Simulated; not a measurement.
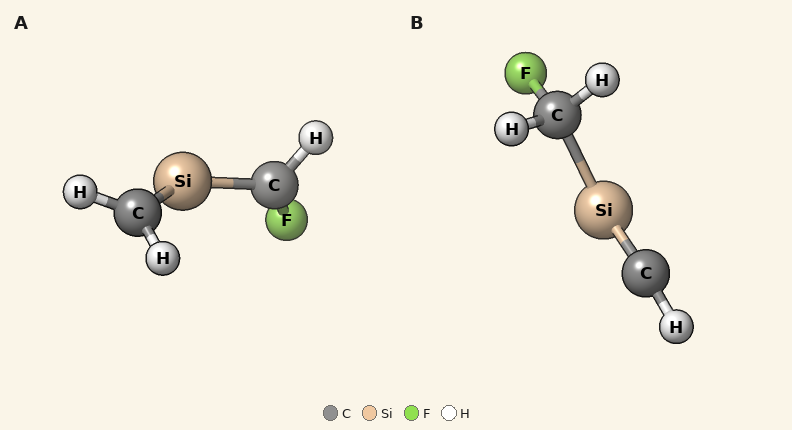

2 stationary structures of one formula. Geometries: PBE0-D4/def2-TZVP. Electronic energies: RHF-CCSD(T) (frozen core)/def2-TZVPP, without zero-point energy. No frequency run is at hand to confirm each as a minimum. Each is one conformer, not always the lowest.

Question: Which structure is the most stable?

Answer: A is lowest (C1); B lies 3.8 kcal/mol above it (Cs).

Give E(B) − E(A) in kcal/mol at these levels too: ωB97M-V/def2-TZVPP; B3LYP-D4/def2-TZVPP; r2SCAN-D4/def2-TZVPP; PBE-D4/def2-TZVPP; PBE0-D4/def2-TZVP; RHF-CCSD(T) (frozen core)/def2-TZVPP; PBE0-D4/def2-TZVPP.

| level | E(B) − E(A) (kcal/mol) |
| --- | --- |
| ωB97M-V/def2-TZVPP | +7.3 |
| B3LYP-D4/def2-TZVPP | +7.7 |
| r2SCAN-D4/def2-TZVPP | +8.7 |
| PBE-D4/def2-TZVPP | +9.2 |
| PBE0-D4/def2-TZVP | +8.5 |
| RHF-CCSD(T) (frozen core)/def2-TZVPP | +3.8 |
| PBE0-D4/def2-TZVPP | +8.5 |

Run times: 14 timed runs behind this (inputs of 7 atoms) took 1.5 to 35 s of wall time each (median 3 s), on 2 threads of Arm Neoverse V2. The hosts were shared with other jobs. The program was a development build.
